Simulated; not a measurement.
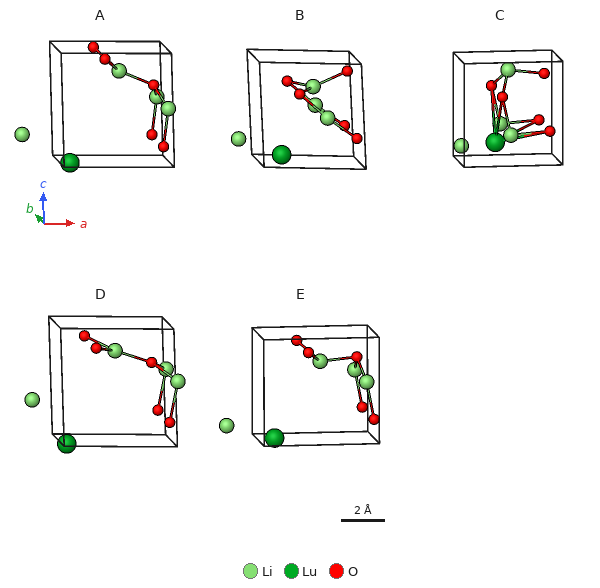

5 geometries from one relaxation of a crystal of Li₃LuO₃ (built on the Zn3PBr3-6 type type), in shuffled order. The picture is a ball-and-stick view of the cell of the calculation, seen slightly off an axis.

The calculation used DFT, PBEsol, plane waves, PAW. Settings: plane-wave cutoff 420 eV; k-point mesh 4 × 8 × 4; occupations fermi dirac; smearing width 0.03 eV; no spin polarisation; cell and atoms relaxed; force threshold 0.01 eV/Å; at most 120 steps.

> Order the frames from highest to lowest energy.

C, B, E, A, D. They are steps 0, 8, 15, 23, 46, at +4080 meV per atom, +1064 meV per atom, +186 meV per atom, +112 meV per atom relative to the last. The largest move relative to the cell is that of a Li atom, 3.21 Å along [2 0 1]. By element the largest moves are Li 3.21 Å, Lu 1.93 Å, O 1.05 Å. The volume changes by +41.6 %, with a 4.715 → 5.418 Å (+14.9 %), b 2.863 → 3.103 Å (+8.4 %), c 4.955 → 5.648 Å (+14.0 %), β 90.6° → 94.1°. Among the contacts that change: Li–Lu 1.626 → 6.114 Å, Li–Lu 6.201 → 2.796 Å, Li–Li 2.549 → 5.296 Å, Li–O 4.664 → 2.135 Å. New near contacts form, among them: Li–O (3.47 → 1.84 Å), Li–O (3.51 → 1.94 Å), Li–O (4.66 → 2.14 Å). Near contacts open, among them: Li–O (1.74 → 3.86 Å), Li–O (1.89 → 4.27 Å), Lu–O (2.83 → 5.20 Å), Lu–O (2.85 → 5.03 Å). Among the angles between lasting bonds that change: Li–O–Lu 85.2° → 171.0°, Li–O–Lu 85.8° → 165.0°, O–Lu–O 59.0° → 107.7°. The space group stays Pm (No. 6). After 43 accepted moves (46 points after the start) the energy has fallen by 4080 meV per atom. The largest force component goes from 12 to 0.0028 eV/Å. The pressure goes from 40.40 to 0.01 GPa. At 3 points the geometry stayed and the basis and grid were re-selected for the new cell (energy shift of 44.7 meV per atom at most each time). Cost: 3.7 min on 4 threads of Arm Neoverse V1 (shared host), peak memory 0.46 GiB.
